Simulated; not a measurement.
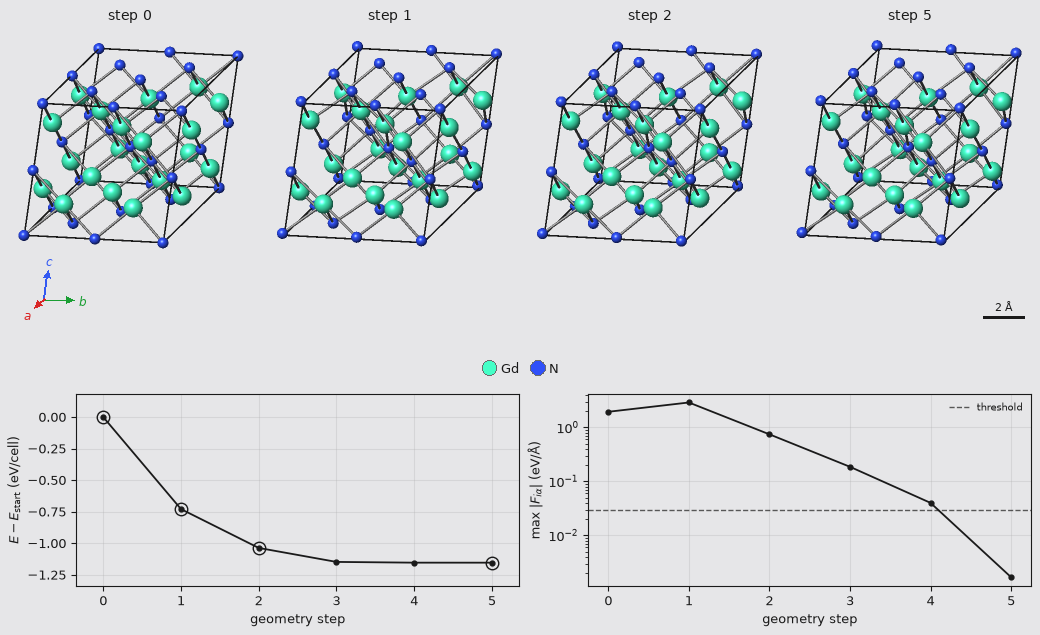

Frames of a relaxation of a defect cell of composition GdN, marked on the history of the run. Style: ball-and-stick. Shown: the larger cell on standard axes (2 times the calculation's cell), slightly off an axis.

Atoms near the defect were shaken at random by about 0.04 Å in each direction, so part of the fall in energy undoes that.

Method: DFT PBE+U, scalar-relativistic, plane waves, PAW. Set-up: plane-wave cutoff 420 eV; k-point mesh 4 × 4 × 4; occupations gaussian; smearing width 0.05 eV; U Gd 6.0 eV; collinear spin; atoms relaxed in a fixed cell; force threshold 0.03 eV/Å; at most 40 steps.

Describe the path.

Answer. After 5 geometry steps the energy has fallen by 1.154 eV per cell of the calculation. Largest force component: 1.9 eV/Å at the start, 0.0017 eV/Å at the end. The atom that moves furthest is a Gd atom (0.17 Å along [−1 2 −3]). By element the largest moves are Gd 0.17 Å, N 0.17 Å. The lattice vectors keep their values. Some distances before and after: Gd–Gd 3.537 → 3.737 Å, Gd–Gd 3.537 → 3.338 Å, Gd–N 2.557 → 2.372 Å, Gd–N 2.483 → 2.314 Å. Bond angles that change, for instance: N–Gd–N 91.3° → 103.1°, N–Gd–N 91.8° → 103.2°, Gd–N–Gd 90.1° → 100.3°. From step 0 to 1: Gd atoms move most (0.20 Å), energy −0.729 eV per cell of the calculation. From step 1 to 2: a Gd atom moves most (0.18 Å), energy −0.308 eV per cell of the calculation. From step 2 to 5: an N atom moves most (0.11 Å), energy −0.117 eV per cell of the calculation.

```tsv
step	E − E(0), meV/atom	largest force component, eV/Å
0	0.00	1.9495
1	-52.07	2.8990
2	-74.06	0.7450
3	-81.97	0.1864
4	-82.39	0.0400
5	-82.40	0.0017
```

Limits of the set-up: the periodic images lie only 7.1 Å apart, so the values are limited by the cell's size.

Timing: the PBE+U relaxation behind this (14 atoms in its input) took 2.3 min of wall time on 8 threads of Intel Xeon 6975P-C (Granite Rapids), with a peak memory of 2.9 GiB. Command: `dft run input.yaml --threads 8 --pin off --max-ram 14336MiB --backend cpu --events-out ev --progress --plain --runs-dir out`. The host was shared with other jobs. The program was a development build.
